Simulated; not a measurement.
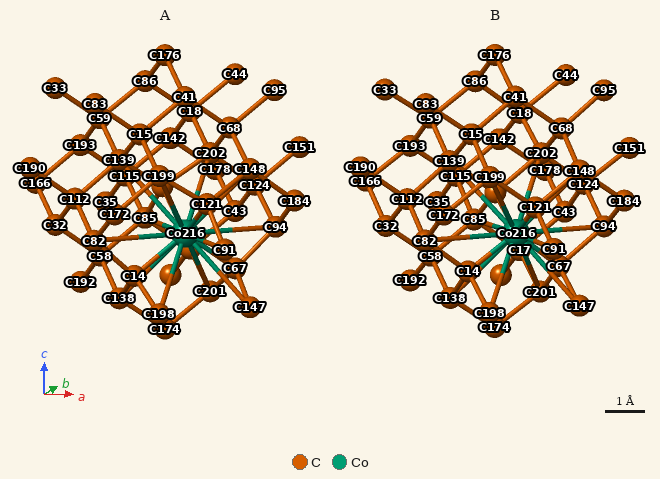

Two geometries of a defect cell of composition C215Co (cell charge +1), drawn at one scale. One is the start of a relaxation, the other its converged end. A ball-and-stick model of the atoms within 4.2 Å of the atom that moves most (axes of the cell of the calculation (origin shifted)), seen slightly off an axis.

Computed with an electronic-structure code, DFT, PBEsol, PAW, plane waves. Settings: plane-wave cutoff 420 eV; k-point mesh 1 × 1 × 1; mesh shifted by (0.25, 0.25, 0.25); collinear spin; atoms relaxed in a fixed cell; force threshold 0.03 eV/Å; at most 80 steps.

**Which one is relaxed?**

Structure A is the relaxed one. Over 4 geometry steps the energy falls by 9.381 eV per cell of the calculation. The largest force component goes from 8.7 to 0.018 eV/Å. A C atom moves most: 0.21 Å along [−1 1 1]. By element the largest moves are C 0.21 Å, Co 0.02 Å. The cell stays as it was. Near-neighbour distances that change, for instance: C–Co 1.513 → 1.736 Å, C–Co 1.542 → 1.736 Å, C–Co 1.606 → 1.738 Å, C–C 1.621 → 1.546 Å. Bond angles that change, for instance: C–C–C 112.2° → 102.9°, C–C–C 106.2° → 115.1°, C–C–Co 111.7° → 102.8°. The program noted that the starting moments weren't kept.

Limits of the set-up: the cell is charged, on a uniform background, and energies carry no finite-size correction.

Cost: the PBEsol relaxation behind this (216 atoms in its input) took 9.9 s of wall time on one NVIDIA GB200 GPU, with 8 threads of Arm Neoverse V2. The command was `dft run in.yaml --threads 8 --pin off --max-ram 118750MiB --runs-dir r --events-out ev --progress --plain --backend cuda --devices 0, --max-vram 170GiB`. The host was shared, so the time is rough. The program was a development build.
